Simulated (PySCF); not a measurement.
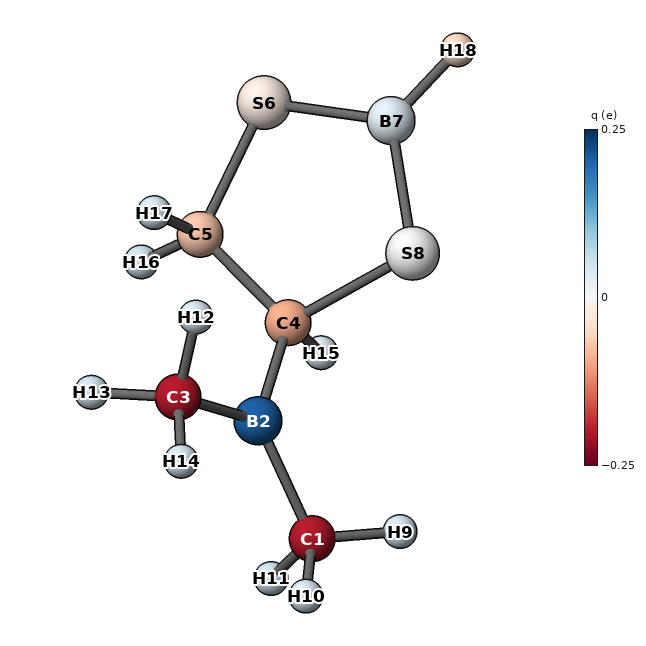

Atoms are coloured by their Hirshfeld charges. The computed structure is the end point of a GFN2-xTB optimisation. No frequency run is at hand to confirm it as a minimum. Level of theory: PBE0/pcSseg-1, gas phase (PySCF 2.14.0).

**Which atom carries the highest charge (most positive or least negative)?**

B2 (0.20 e).

**And the lowest?**

C1, C3 (−0.20 e).

List the Hirshfeld charges.

| atom | value (e) |
| --- | --- |
| C1 | −0.20 |
| B2 | 0.20 |
| C3 | −0.20 |
| C4 | −0.09 |
| C5 | −0.07 |
| S6 | −0.02 |
| B7 | 0.03 |
| S8 | 0.00 |
| H9 | 0.04 |
| H10 | 0.04 |
| H11 | 0.05 |
| H12 | 0.04 |
| H13 | 0.05 |
| H14 | 0.04 |
| H15 | 0.03 |
| H16 | 0.05 |
| H17 | 0.04 |
| H18 | −0.05 |

The geometry is semi-empirical. Around B such bond lengths and angles can be off by a tenth of an ångström or more and by several degrees, and values that hang on the shape move with them.

Timing: the PBE0/pcSseg-1 NMR shielding run behind this (18 atoms in its input) took 38 s on one thread of Arm Neoverse V1, with a peak memory of 0.92 GiB. The host was shared with other jobs.
